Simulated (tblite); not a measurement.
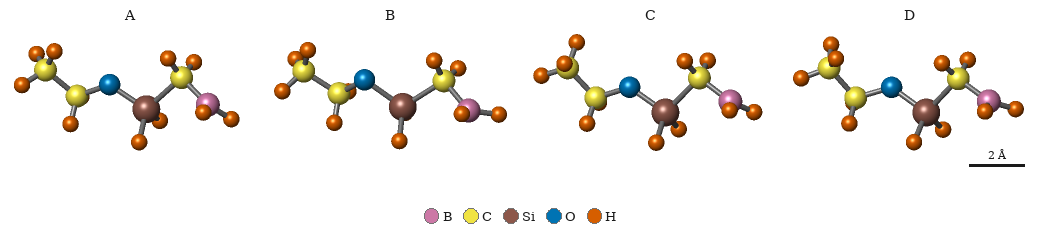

4 geometries from one relaxation of C3H11BOSi, in shuffled order. Style: ball-and-stick. Shown at a tilt.

These are results of GFN2-xTB geometry optimisation, gas phase in tblite 0.8.0, not measurements. 

Put them in the order of the run, from the start to the converged end.

Answer. B, A, D, C. They are steps 0, 27, 61, 117, at +0.993 eV, +0.123 eV, +0.042 eV relative to the last. After 117 geometry steps the energy has fallen by 0.993 eV. An H atom moves most after the best rigid fit: 1.15 Å. By element the largest moves are H 1.15 Å, O 0.57 Å, B 0.34 Å, C 0.23 Å, Si 0.23 Å. Near-neighbour distances that change, for instance: O–Si 1.725 → 1.619 Å, B–C 1.611 → 1.539 Å, C–H 1.117 → 1.087 Å, C–Si 1.875 → 1.905 Å. Among the angles between lasting bonds that change: Si–O–C 105.0° → 128.1°, B–C–H 107.1° → 115.0°, O–Si–H 104.3° → 111.5°. Among other motions, groups turn about C–C by about 60°, C–Si by about 25°, O–Si by about 20°.

Timing: the GFN2-xTB geometry optimisation behind this (17 atoms in its input) needed 1.2 s of wall time on one thread of Arm Neoverse N1, with a peak memory of 0.18 GiB. The host was shared with other jobs.
